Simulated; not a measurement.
# Emission and its phonon sideband, S = 12.0

A model of a colour centre with displaced harmonic modes; the modes are chosen for illustration and stand for no material. The left panel shows two vibrations and how strongly an electronic transition excites each, the right one the spectrum that follows, at 4 K, 77 K and 400 K. The transition without any vibration lies at 2.736 eV (dashed).

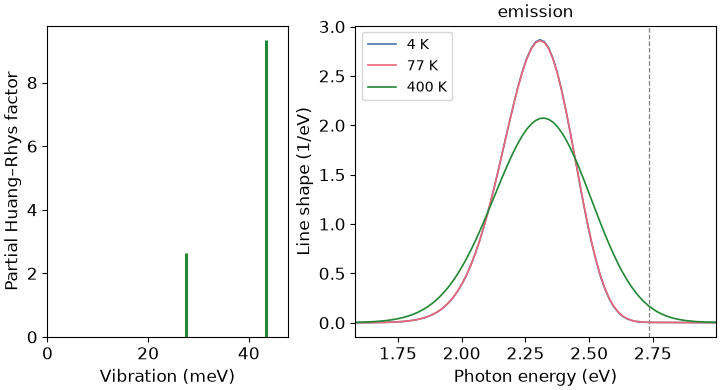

The Huang–Rhys factors add up to 11.97, the mean number of quanta that the transition leaves behind at low temperature. The mode at 43.4 meV carries the largest part of the relaxation energy, which is 0.48 eV in all. At absolute zero the zero-phonon line has a share exp(−11.97) = 6.3 × 10⁻⁶ of the line shape, before the factor of the photon energy that emission and absorption add, so the spectrum is all sideband. From 4 K to 400 K the emission's width at half height goes from 323 to 425 meV.

Unless a measurement is named, the values are calculated.

Run time: 0.5 s on 1 thread of Arm Neoverse N1, shared host (sum-sidebands (post-processing)).
